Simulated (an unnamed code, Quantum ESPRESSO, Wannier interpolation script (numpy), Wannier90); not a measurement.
# Berry curvature and Hall response of free-standing square Cr monolayer, spacing 2.432 A, part 3 of 3

Aim: the intrinsic anomalous Hall and Nernst conductivities of free-standing square Cr monolayer, spacing 2.432 A, and how far they are converged.

Quantum ESPRESSO and Wannier90; PBEsol, plane waves, spinors with spin–orbit coupling; Wannier interpolation.

So far. Step 2 (The state with spin–orbit coupling): The run ends ferromagnetic, in the typed pattern.

## Step 9: Sums over the zone

Level of this step: Wannier interpolation of PBEsol plane-wave DFT on spinors with spin-orbit coupling, PseudoDojo norm-conserving fully relativistic potentials; rigid bands, intrinsic parts; majority spin along the axis (Wannier interpolation script (numpy)).

The Berry curvature peaks sharply where spin–orbit coupling splits states near the Fermi energy, so the sum is repeated on finer meshes, and a temperature smooths the occupation step.

A script takes Wannier90's subspace and gauge as they are, with no iterations of its own, and reads the exact spin matrices. Pairs of states closer than 0.02 eV are damped in the spin and orbital sums (the key broadening serves the optics alone). Meshes are rounded to multiples of the Wannier mesh, and the results are averaged over the point group, which imposes its zeros and equalities. The key l_leaves_out drops the listed p shells from the orbital operator. The cell holds 14.0 Å along the normal, vacuum included. Logs give S/cm of that cell; tables and results give the sheet's conductance, and components with a current or field along the normal have no meaning. The axis is that of the majority spin, which the programs print as a positive magnetization.

berry.in

```
seed = w
model = wannier90
reduce_mesh = true
fermi_energy = -0.99907
temperature = 300
threads = 2
electrons = 6
moments = 0.000 0.000 1.919
meshes = 66 66 1  144 144 1  216 216 1
outer_window = -6.55 27.64
frozen_window = -6.55 2.0
l_leaves_out = 2  # p shells of the metals
broadening = 0.2
plane = -0.5 -0.5 -0.0  1 0 0  0 1 0
plane_points = 61
node_window = 0.2
node_mesh = 14
```

Launch:

```console
python berry.py berry.in
```

The log of the run:

```text
Wannier interpolation of Berry-phase quantities

 bands 81, functions 18, k-points 36 (6 6 1), neighbours 6
 states in the outer window: 48 to 80; frozen: 9 to 13
 subspace: Omega_I = 17.7594 A^2 [...]; least singular value of the projections 7.20e-04; [...]; share on the trial orbitals 0.9691
 total spread 28.4689 A^2
   n      centre (A)                     spread (A^2)
   1    0.0000    0.0000    7.0000     2.2192
   2    0.0000    0.0000    7.0000     2.2927
   3    0.0000    0.0000    7.0000     2.8462
   4    0.0000    0.0000    7.0000     2.5440
   5    0.0000    0.0000    6.9999     2.6965
   6    0.0000    0.0000    7.0000     3.0370
[...]
sums are averaged over 16 operations of the point group (8 with time reversal)
 Fermi level of the model for 6 electrons at 300 K: -1.0424 eV (-43 meV from the typed one)
 model ready after 1 s

 anomalous Hall conductivity at the Fermi level (S/cm)
   mesh            T = 0: yz          zx          xy    |  T: yz          zx          xy       seconds   points summed
   66   66    1          0.0         0.0       -74.1  |         0.0         0.0       -58.5       1.2      4356
  144  144    1          0.0         0.0       -65.0  |         0.0         0.0       -60.4       0.9      3276
  216  216    1          0.0         0.0       -75.1  |         0.0         0.0       -58.0       1.8      6840
 mesh 66 66 1: spin Hall z:xy x:yz y:zx       2.8       0.8     -29.8; orbital     924.2    -211.6      61.7; Nernst   0.000   0.000  -0.134
 mesh 144 144 1: spin Hall z:xy x:yz y:zx       3.1       0.8     -28.7; orbital     922.8    -211.5      61.8; Nernst   0.000   0.000  -0.088
 mesh 216 216 1: spin Hall z:xy x:yz y:zx       3.6       0.8     -29.6; orbital     923.3    -211.6      61.7; Nernst   0.000   0.000  -0.158
 largest part removed by the averaging on the shifted mesh 66 66 1 (noise of model and mesh): ahc 0, shc 0, ohc 5

 at the Fermi level, T = 300 K: states below 6.000, density of states 2.055 /eV a cell
 anomalous Nernst conductivity yz zx xy (A/(m K)):     0.000     0.000    -0.158
 plasma energies xx yy zz (eV):    3.607    3.607    0.000
 spin moment of the model (muB):    0.000    0.000    2.420
 orbital moment about the atoms (muB):   0.0000   0.0000  -0.0082
 spin Hall conductivity ((hbar/e) S/cm); rows current, columns field
   x         0.0        0.0        0.0
             0.0        0.0        0.8
             0.0       29.6        0.0
   y         0.0        0.0       -0.8
             0.0        0.0        0.0
           -29.6        0.0        0.0
   z         0.0        3.6        0.0
            -3.6        0.0        0.0
             0.0        0.0        0.0
 orbital (atom-centred) Hall conductivity ((hbar/e) S/cm); rows current, columns field
   x         0.0        0.0        0.0
             0.0        0.0     -211.6
             0.0      -61.7        0.0
   y         0.0        0.0      211.6
             0.0        0.0        0.0
            61.7        0.0        0.0
   z         0.0      923.3        0.0
          -923.3        0.0        0.0
             0.0        0.0        0.0
[...]
curvature map on 61 x 61 points: largest |Omega| x y z (A^2)        0.0        0.1       25.0

 touching points of neighbouring bands within 0.2 eV: 7 found (0 s; the search isn't exhaustive)
    k (fractional)              lower band  E-EF (eV)  Chern number
   0.1389  -0.2577   0.0000        7       0.138 line or unresolved
  -0.3138   0.1738   0.0000        6      -0.070 line or unresolved
   0.1713  -0.3095   0.0000        6      -0.055 line or unresolved
  -0.2810  -0.1528   0.0000        6       0.045 line or unresolved
  -0.1509  -0.2798   0.0000        6       0.048 line or unresolved
   0.1711   0.3091   0.0000        6      -0.054 line or unresolved
   0.2979   0.1644   0.0000        6      -0.016 line or unresolved

 done after 6 s
```

The job ended after 6.5 s (2 threads of Arm Neoverse V2, shared host; peak memory 0.16 GiB).

Counting electrons on the dense mesh moves the Fermi energy by -43 meV from the typed one; the mesh and smearing of the self-consistent run and the miss of the model all enter. All sums of the script use the moved value.

The model follows the run's bands within 1.5 eV of the Fermi energy to 27 meV r.m.s. and 155 meV at worst, inside the 50 and 400 meV that were set as limits.

On the meshes from coarse to fine the Hall conductance at 300 K reads -0.212, -0.218 and -0.210 e²/h. The last step changes it by about 4 %.

On the meshes from coarse to fine the spin Hall component z:xy at 300 K reads 0.010, 0.011 and 0.013 (hbar/e) e²/h. The value is small, and the last step changes it by about 0.002.

T = 300 K, mesh [216, 216, 1]. Table of anomalous Hall conductivity, xy by shift of the Fermi energy, zero at the neutral filling:

```csv
shift of the Fermi energy (eV),"anomalous Hall conductivity, xy (e²/h)"
-1.4,0.342
-1.2,0.0780
-1.0,0.275
-0.8,0.293
-0.6,0.624
-0.4,-0.153
-0.2,-1.11
0.0,-0.210
0.2,-1.21
0.4,-0.466
0.6,-0.330
0.8,0.169
1.0,-0.029
1.2,0.0310
1.4,-0.0770
```

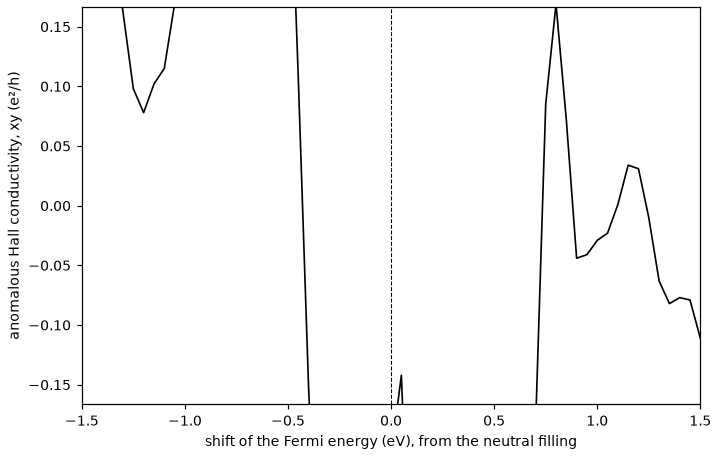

Anomalous Hall conductivity, xy, plotted against shift of the Fermi energy.

T = 300 K, mesh [216, 216, 1]. Spin Hall conductivity, z:xy against shift of the Fermi energy, zero at the neutral filling:

```csv
shift of the Fermi energy (eV),"spin Hall conductivity, z:xy ((hbar/e) e²/h)"
-1.4,-0.181
-1.2,-0.0700
-1.0,-0.123
-0.8,-0.168
-0.6,-0.242
-0.4,-0.161
-0.2,-0.525
0.0,0.0130
0.2,0.48
0.4,-0.09
0.6,0.269
0.8,0.132
1.0,0.009
1.2,-0.0240
1.4,-0.0180
```

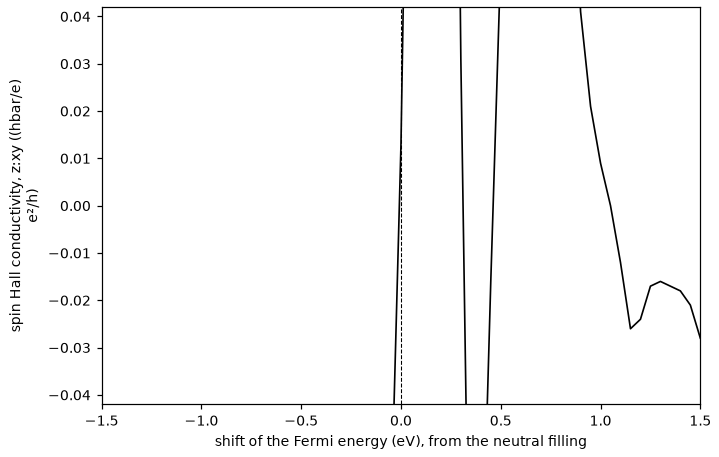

Spin Hall conductivity, z:xy against shift of the Fermi energy.

The orbital current is built from atom-centred L of d and f shells and p of p-block atoms; its size, and at times its sign, hang on that choice and on the model.

T = 300 K, mesh [216, 216, 1]. Orbital Hall conductivity, z:xy against shift of the Fermi energy, zero at the neutral filling:

```csv
shift of the Fermi energy (eV),"orbital Hall conductivity, z:xy ((hbar/e) e²/h)"
-1.4,3.19
-1.2,3.02
-1.0,3.20
-0.8,3.11
-0.6,2.77
-0.4,3.30
-0.2,3.38
0.0,3.34
0.2,3.30
0.4,3.41
0.6,2.90
0.8,2.61
1.0,2.45
1.2,2.38
1.4,2.36
```

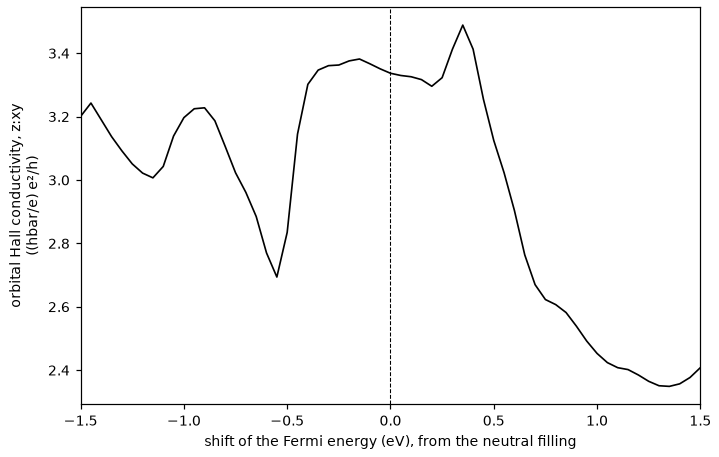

Orbital Hall conductivity, z:xy against shift of the Fermi energy.

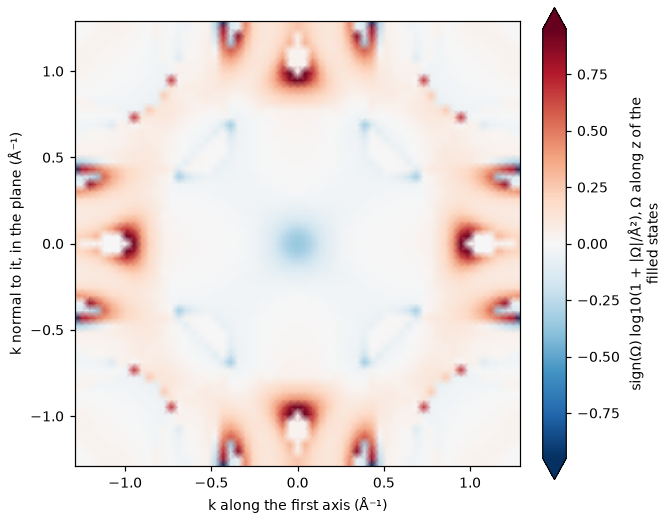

Sign(Ω) log10(1 + |Ω|/Å²), Ω along z of the filled states over k along [1.0, 0.0, 0.0] and k along [0.0, 1.0, 0.0].

## Step 10: Size in conductance quanta

The log gives -58.0 S/cm for a cell 14.00 Å high. A sheet's conductance is that value times the height: -58.0 S/cm × 14.00×10⁻⁸ cm = -0.813×10⁻⁵ S. One quantum is e²/h = 3.874×10⁻⁵ S, so the sheet carries -0.210 e²/h, whatever the vacuum.

## Step 11: Results

```
state                                                     : ferromagnetic
anomalous Hall conductivity at 300 K, σ_xy                : -0.21 e²/h
anomalous Nernst conductivity at 300 K                    : -0.22 nA/K, in doubt
spin Hall conductivity z:xy (spin:current,field) at 300 K : 0.013 (hbar/e) e²/h
Wannier functions                                         : 18, miss along the path 27 meV r.m.s. near the Fermi energy
```

What this shows: At 300 K the intrinsic Hall conductivity of the sheet is -0.21 e²/h. The spin Hall conductivity z:xy is 0.013 (hbar/e) e²/h. In doubt: the Nernst value (not converged in the mesh). A shift of the Fermi energy by ±0.1 eV moves the largest component between -0.367 and -0.142 e²/h, so doping, disorder or another functional can change it much. The curvature on the map reaches about 25 Å². In the results only the spin Hall component with the spin along the moments is given; where spin–orbit splittings are small, it also hangs on the damping of close pairs (0.02 eV here). Only the intrinsic part is computed; wherever there are carriers, scattering adds side-jump and skew parts of either sign. The typed magnetic state was kept; it was not shown to be the lowest, and a real sample may order otherwise. The atoms were not relaxed.

[Logs and program files are shortened in this print: banners, set-up blocks, solver, clock and traceback lines can be left out without a mark of their own.]

[Logs are printed without paths, hosts, clocks, repeated set-up lines and the standing remarks that a program may print on its own settings, such as how far it seeks lower states.]

[Hosts, paths, dates, database ids (printed as entryN), source tags and the programs' standing remarks are cut or masked in the printed files.]

[Where a cell is said to come from a database of computed structures, the database is the Materials Project.]

[Lattice constants of own cells that a recipe calls measured were typed without a cited source.]

[This study's Quantum ESPRESSO runs used version 7.5.]
